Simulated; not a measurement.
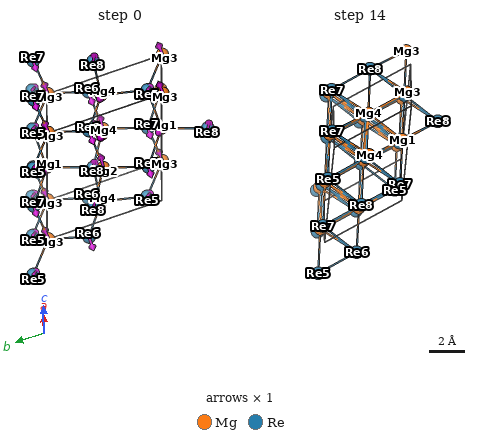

The structure of crystalline MgRe (built on the zinc blende_216 type) (coarse preliminary run) before (left) and after (right) a relaxation, at one scale. The purple arrows give the displacements (the part carried along by the change of the cell is left out), at their true length.

Style: ball-and-stick. Shown: the cell of the calculation, from a free direction.

The calculation used DFT PBE, scalar-relativistic, plane waves, PAW. Set-up: plane-wave cutoff 420 eV; k-point mesh 6 × 4 × 4; occupations gaussian; smearing width 0.1 eV; no spin polarisation; cell and atoms relaxed; force threshold 0.015 eV/Å; at most 120 steps.

Q: Describe what moved and what it gained.

A: The run was cut off at its time limit before the relaxation converged, so the last structure is only a point on the way. The largest move relative to the cell is that of Re6, 1.25 Å along [−3 −1 −1]. By element the largest moves are Re 1.25 Å, Mg 1.22 Å. The volume changes by −39.1 %, with a 4.244 → 4.547 Å (+7.1 %), b 7.223 → 5.366 Å (−25.7 %), c 7.353 → 6.582 Å (−10.5 %), α 111.6° → 127.3°, β 89.5° → 90.0°, γ 90.4° → 90.1°. Among the contacts that change: Mg2–Re6 5.058 → 2.805 Å, Mg1–Re5 5.008 → 2.808 Å, Mg3–Re7 4.738 → 2.807 Å, Mg4–Re8 4.698 → 2.813 Å. New bonds form: Mg1–Mg2 (4.14 → 2.68 Å), Mg1–Mg2 (4.26 → 2.68 Å), Mg1–Mg4 (3.96 → 2.70 Å), Mg1–Mg4 (4.24 → 2.71 Å). Bond angles that change, for instance: Mg2–Re6–Mg4 108.5° → 179.6°, Re5–Mg1–Re7 108.9° → 179.7°, Mg1–Re5–Mg3 109.5° → 179.9°. The space group stays P1 (No. 1). After 14 geometry steps the energy has fallen by 24.226 eV per cell of the calculation. Largest force component: 2.4 eV/Å at the start, 0.12 eV/Å at the end. Pressure: 1.49 GPa at the start and −0.38 GPa at the end. Cost: 13 min on 1 thread of Intel(R) Xeon(R) Platinum 8259CL CPU @ 2.50GHz (Skylake/Cascade Lake) (shared host), peak memory 0.82 GiB.
